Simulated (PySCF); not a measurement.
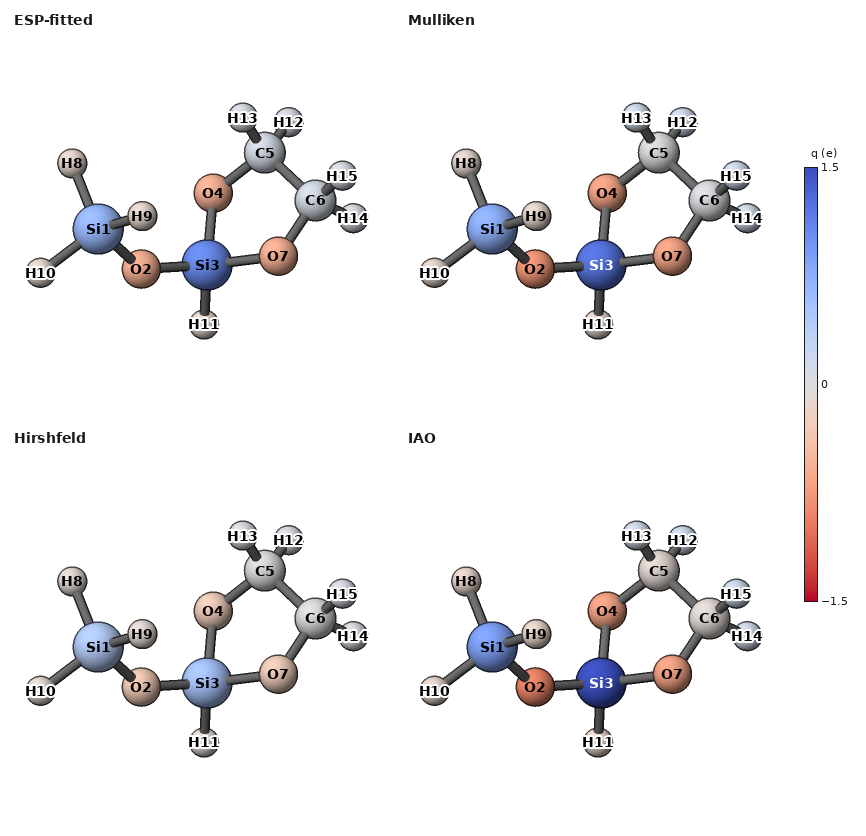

Atomic charges of one calculation by 4 schemes, on one colour scale. Computed geometry: PBE0-D3(BJ)/def2-SVP optimisation. No frequency run is at hand to confirm it as a minimum. Level of theory: PBE0/pcSseg-1 in acetonitrile (IEF-PCM) (PySCF 2.14.0).

Which scheme gives the most polar picture (largest mean size of the charges)?

Answer. The IAO charges are the largest in size here, and the Hirshfeld charges the smallest.

On which atom do the schemes disagree most?

Answer. On Si3 (from 0.51 to 1.44 e).

List the charges (e), one line for each set of equivalent atoms. Atoms whose distances differ by more than 0.02 Å in this geometry are listed apart.

| atom | ESP-fitted | Mulliken | Hirshfeld | IAO |
| --- | --- | --- | --- | --- |
| Si1 | 0.63 | 0.71 | 0.40 | 0.85 |
| O2 | −0.56 | −0.76 | −0.31 | −0.87 |
| Si3 | 1.04 | 1.20 | 0.51 | 1.44 |
| O4 | −0.55 | −0.65 | −0.26 | −0.67 |
| C5 | 0.09 | 0.01 | 0.00 | −0.07 |
| C6 | 0.08 | 0.03 | 0.00 | −0.07 |
| O7 | −0.55 | −0.66 | −0.26 | −0.67 |
| H8 | −0.12 | −0.11 | −0.08 | −0.14 |
| H9 | −0.11 | −0.11 | −0.08 | −0.14 |
| H10 | −0.12 | −0.11 | −0.07 | −0.13 |
| H11 | −0.13 | −0.12 | −0.06 | −0.15 |
| H12 | 0.08 | 0.14 | 0.06 | 0.16 |
| H13 | 0.07 | 0.13 | 0.04 | 0.14 |
| H14 | 0.06 | 0.13 | 0.05 | 0.14 |
| H15 | 0.08 | 0.14 | 0.06 | 0.16 |

Cost: the PBE0/pcSseg-1 NMR shielding run behind this (15 atoms in its input) took 13 s (wall time) on one thread of AMD EPYC 9B45, with a peak memory of 1 GiB. The host was shared, so the time is rough.
